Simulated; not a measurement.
```
Zr H
1.0
    -3.96897    0.00000    0.00248
    -0.00841    0.00000  -11.37627
     0.00000   -3.48932    0.00000
Zr H
4 16
Cartesian
  -1.9917 -2.6170 -9.7232
  -0.0030 -2.6170 -4.0363
  -0.0055 -0.8723 -7.3402
  -1.9858 -0.8723 -1.6508
  -0.0077 -2.6170 -10.2948
  -1.9879 -2.6170 -4.6055
  -0.0069 -2.6170 -6.1850
  -1.9872 -2.6170 -0.4957
  -0.9993 -0.8723 -9.1048
  -2.9795 -0.8723 -3.4155
  -2.9839 -0.8723 -9.1039
  -0.9952 -0.8723 -3.4170
  -2.9822 -2.6170 -7.9570
  -0.9935 -2.6170 -2.2701
  -0.9979 -2.6170 -7.9586
  -2.9782 -2.6170 -2.2692
  -1.9903 -0.8723 -10.8783
  -3.9706 -0.8723 -5.1890
  -1.9895 -0.8723 -6.7685
  -0.0008 -0.8723 -1.0817
```

Space group Cmcm; a cell that goes back to a database of computed crystals (as listed there, or changed since), not necessarily the ambient phase; a generated structure, not necessarily the stable one; changed on purpose from its base cell (volume × 1.06, shape and atoms relaxed); computed pressure about −5 GPa in this cell.

These are results of an electronic-structure code, DFT PBE, scalar-relativistic, plane waves, PAW, not measurements.

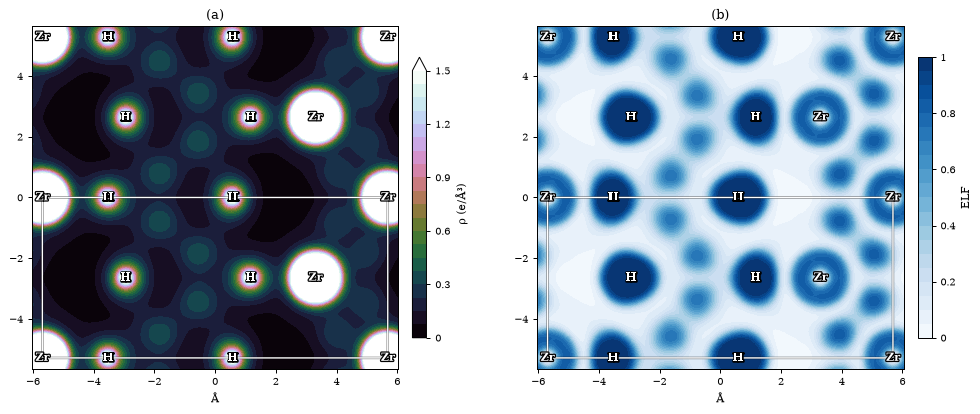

ZrH$_{4}$. (a) valence pseudo-density; (b) electron localisation function on the (101) plane of the conventional cell.

In a PAW calculation such maps are meaningful between the atoms, not at the nuclei.

**What does the map show?**

- Atoms in the plane: Zr and H.
- Zr–H (2.15 Å): the density is about 0.42 e/Å³ at the midpoint; the ELF climbs to about 1 towards the hydrogen.
- Between the atoms the lowest density in this plane is 0.02 e/Å³.
- The features right at Zr lie inside the PAW spheres, where the map follows smoothed inner orbitals and isn't to be read closely.

Cost: the PBE fixed-volume relaxation behind this (10 atoms in its input) took 23 s (wall time) on one thread of AMD EPYC 9R45 (Zen 5), with a peak memory of 0.61 GiB. Command: `dft run input.yaml --threads 1 --pin off --max-ram 2560MiB --backend cpu --events-out ev --progress --plain --runs-dir out`. The host was shared, and the program was a development build.
